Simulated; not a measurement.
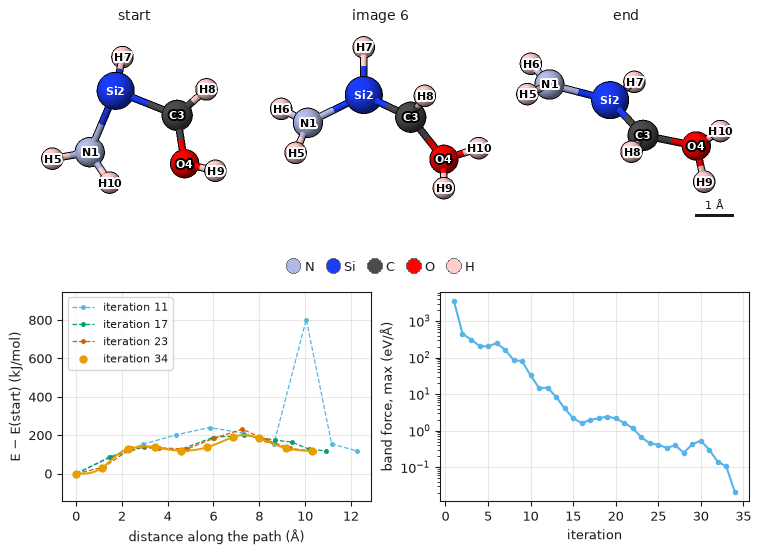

NEB run on CH6NOSi (charge +1). Images are numbered from 0 (start) to 9 (end). The plot follows the band through its iterations. Style: ball-and-stick. Shown at a tilt.

The calculation used RKS PBE-D4/def2-SVP. Settings: 8 movable images; no climbing image; force threshold 0.05 eV/Å; iteration limit 60; starting path through a guess of the saddle point.

Q: Did the band converge, and can the barrier be trusted?

A: The run is converged, with reservations. The band converged in 34 iterations. The largest component of the band force went from 3500 to 0.021 eV/Å. No image climbed, so unless symmetry puts the highest image on the saddle point, the true maximum along this path can be higher. The first iteration put the highest image at 41261.2 kJ/mol. Forward barrier 191.2 kJ/mol, backward barrier 72.4 kJ/mol, with image 6 at the top; the reaction energy is +118.8 kJ/mol. The profile has 2 maxima (images 3, 6) with a dip at image 4 (+119.9 kJ/mol), so the process runs in steps.

Cost: 11 min on 1 thread of Arm Neoverse V1, on a shared host, peak memory 0.17 GiB.
